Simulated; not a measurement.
System: BeTlH3, space group P2_1/m, 10 atoms in the cell.

```xyz
10
Lattice="4.6496 0.0000 0.0000 0.0000 5.4150 0.0000 -2.2080 0.0000 6.8076" Properties=species:S:1:pos:R:3 pbc="T T T"
H     2.8059    1.3538    4.3514
H    -0.3642    4.0613    2.4562
Tl   -0.8508    4.0613    5.2350
Tl    3.2924    1.3538    1.5725
H     1.4130    2.4438    5.6339
H     1.0287    5.1513    1.1736
H     1.0287    2.9712    1.1736
H     1.4130    0.2637    5.6339
Be    1.8572    1.3538    5.1833
Be    0.5844    4.0613    1.6243
```

DFT with r2SCAN, PAW plane waves, no spin polarisation, 6×5×4 k mesh, Gaussian smearing of 0.016 eV.

What does the calculation give for the electronic structure? The path is Γ–Z–D–B–Γ–A–E–Z–C2–Y2–Γ.

The material is gapped. The gap along this path is 2.70 eV and indirect, from the valence-band top at D to the conduction-band bottom between Y2 and Γ; the smallest direct gap is 3.15 eV, between Γ and A. Two bands meet at the valence-band top at D: it is doubly degenerate (spin aside). The top valence band spans 2.0 eV and the lowest conduction band 1.5 eV. The direct gaps are 4.27 eV at E, 3.90 eV at Γ and 4.51 eV at B.

The structure was built from a prototype or by substitution, so it need not be a known phase. The atoms aren't at rest in this cell (largest force 2.2 eV/Å), so the relaxed material can differ. Spin-orbit coupling is left out, which matters for Tl.

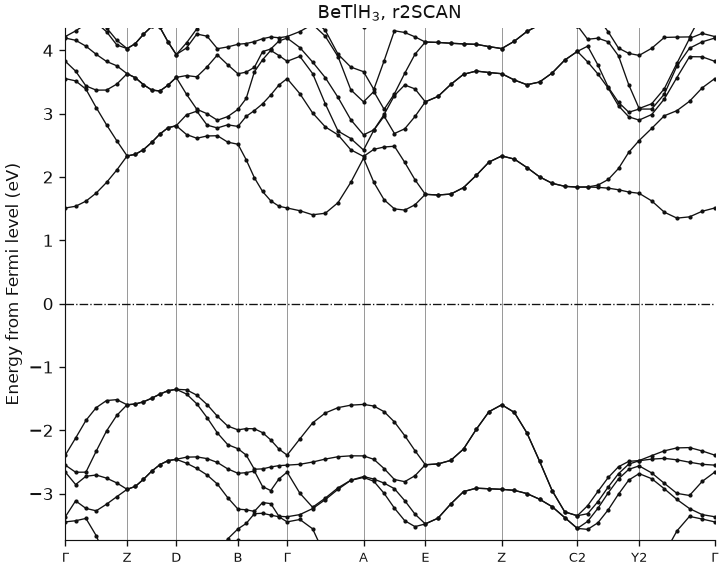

Band structure. Energies are counted from the Fermi level. The path runs straight from each named point to the next. The path has few k points, so lines between them are rough.

Timing: the run behind this (10 atoms in its input) took 1.9 min (wall time) on one thread (processor not recorded). The program was a development build.
